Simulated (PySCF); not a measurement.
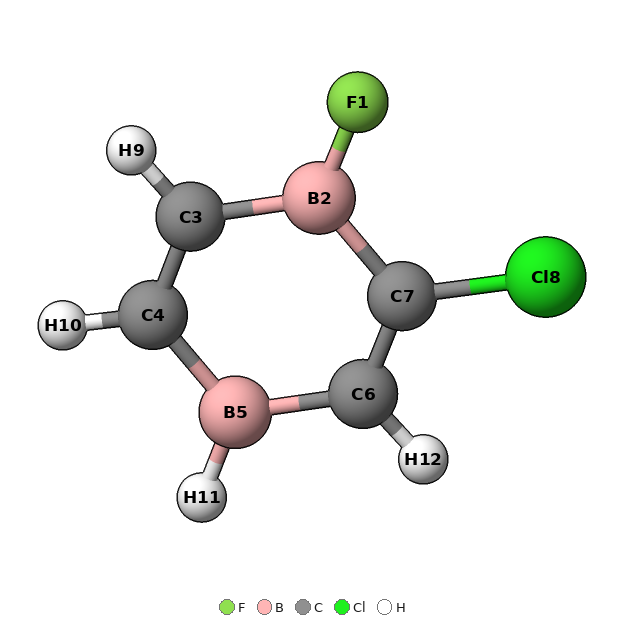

The geometry was computed by an optimisation with GFN2-xTB. No frequency run is at hand to confirm it as a minimum. Properties computed with B3LYP/pcJ-1 indirect spin-spin coupling, non-relativistic, gas phase (PySCF 2.14.0). Isotopes: 11B, 13C, 19F, 1H.

Give the spin–spin coupling constants of these pairs, with the number of bonds between them: B5/C6, B5/H11, B2/C4, B5/H12, F1/C4, B2/B5.

```json
{"pair": "B5, C6", "bonds apart": "1", "J (Hz)": "62.0"}
{"pair": "B5, H11", "bonds apart": "1", "J (Hz)": "134.8"}
{"pair": "B2, C4", "bonds apart": "2", "J (Hz)": "4.9"}
{"pair": "B5, H12", "bonds apart": "2", "J (Hz)": "1.8"}
{"pair": "F1, C4", "bonds apart": "3", "J (Hz)": "25.2"}
{"pair": "B2, B5", "bonds apart": "3", "J (Hz)": "7.7"}
```

Density functionals are unreliable for couplings to fluorine, so those rows may be far off.

The geometry is semi-empirical. Around B such bond lengths and angles can be off by a tenth of an ångström or more and by several degrees, and values that hang on the shape move with them.

The B3LYP/pcJ-1 indirect spin-spin coupling run behind this (12 atoms in its input) took 2.5 min of wall time on one thread of Intel Xeon at 2.5 GHz, with a peak memory of 0.99 GiB. The host was shared with other jobs.
